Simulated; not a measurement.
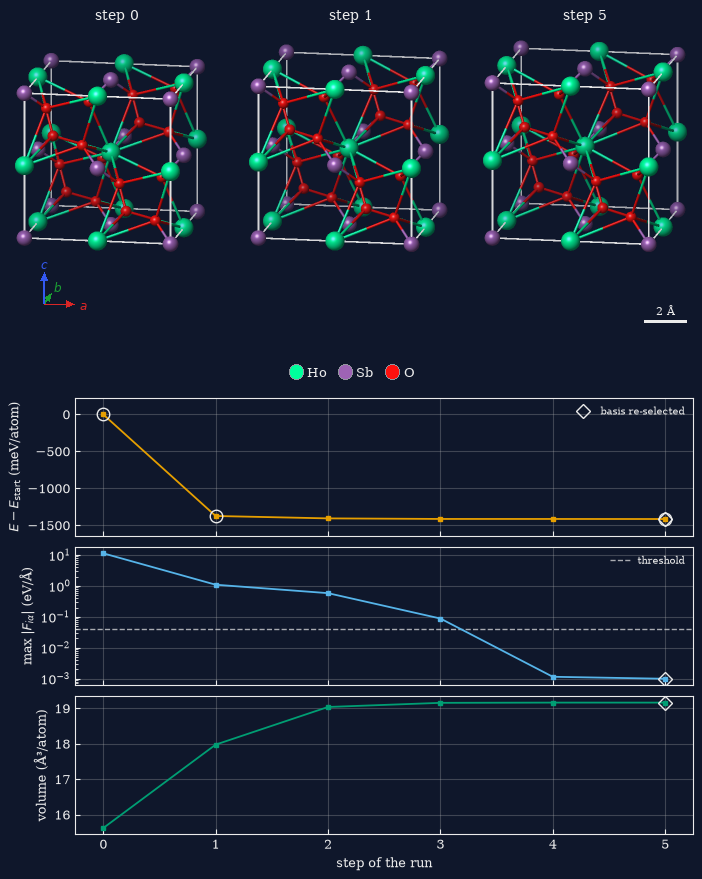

Frames of a relaxation of solid HoSbO₄ (a generated structure, set up in F-43m) (coarse preliminary run), marked on the history of the run. The picture is a ball-and-stick view of the conventional cell (4 times the calculation's cell), seen slightly off an axis. Lengths and directions refer to the drawn axes.

Theory: DFT PBE, scalar-relativistic, plane waves, PAW; 4f electrons in the core of a trivalent norm-conserving potential.

Input file:
```yaml
crystal:
  lattice:
    - [0.0, 3.60553811, 3.60553811]
    - [3.60553811, 0.0, 3.60553811]
    - [3.60553811, 3.60553811, 0.0]
  atoms:
    - { symbol: Ho, position: [0.5, 0.5, 0.5] }
    - { symbol: Sb, position: [0.0, 0.0, 0.0] }
    - { symbol: O, position: [0.61899999, 0.127, 0.127] }
    - { symbol: O, position: [0.127, 0.127, 0.127] }
    - { symbol: O, position: [0.127, 0.61899999, 0.127] }
    - { symbol: O, position: [0.127, 0.127, 0.61899999] }
basis:
  ecutwfc: 690
kpoints:
  mp_grid: { grid: [4, 4, 4] }
hamiltonian:
  xc: pbe
  pseudopotentials:
    kind: paw
    paw: { Ho: "pseudopotentials/pbe/nc/lanthanide_3plus/Ho.nc.paw" }
scf:
  occupations: { method: gaussian, width: 0.1 }
  lower_state_search: "off"
output:
  forces: true
  stress: true
  eigenvalues: true
relax:
  adjacent_minimum: "off"
  f_tol: 0.04
  max_steps: 70
  cell: { stress_tol: 0.4 }
```

Run as
```bash
dft run input.yaml --threads 1 --pin off --max-ram 2560MiB --backend cpu --events-out ev --progress --plain --runs-dir out
```

### Describe the path.

The largest moves relative to the cell, 0.16 Å, are those of O3, O4, O5 and O6. O6 goes along [−1 −1 −1]. Sb and Ho stay in place. The volume changes by +22.7 %, with a = b = c 7.211 → 7.719 Å (+7.0 %). Near-neighbour distances that change, for instance: Sb2–O3 1.586 → 1.859 Å, Ho1–O3 2.985 → 3.173 Å. Bond angles that change, for instance: Ho1–O4–Sb2 99.6° → 96.7°. The space group stays F-43m (No. 216). After 4 accepted moves (5 points after the start) the energy has fallen by 1413 meV per atom. Largest force component: 11 eV/Å at the start, 0.00099 eV/Å at the end. The pressure goes from 72.01 to 0.05 GPa. At 1 point the geometry stayed and the basis and grid were re-selected for the new cell (energy shift of 0.7 meV per atom at most each time). The run took 58 s on 1 thread of Intel(R) Xeon(R) Processor @ 2.50GHz (Skylake/Cascade Lake), with other jobs on the host, peak memory 0.43 GiB. From step 0 to 1: O atoms move most (0.14 Å), volume +15.1 %, energy −1372 meV per atom. From step 1 to 5: O atoms move most (0.02 Å), volume +6.6 %, energy −41.0 meV per atom.

```
step  E − E(0), meV/atom  largest force component, eV/Å  pressure, GPa  volume, Å³/atom                      note
   0                0.00                        11.3689          72.01           15.624                          
   1            -1372.01                         1.0950           8.91           17.979                          
   2            -1404.52                         0.5835           2.56           19.043                          
   3            -1412.16                         0.0881           0.32           19.160                          
   4            -1412.34                         0.0011          -0.02           19.166                          
   5            -1413.06                         0.0010           0.05           19.166  same geometry, new basis
```
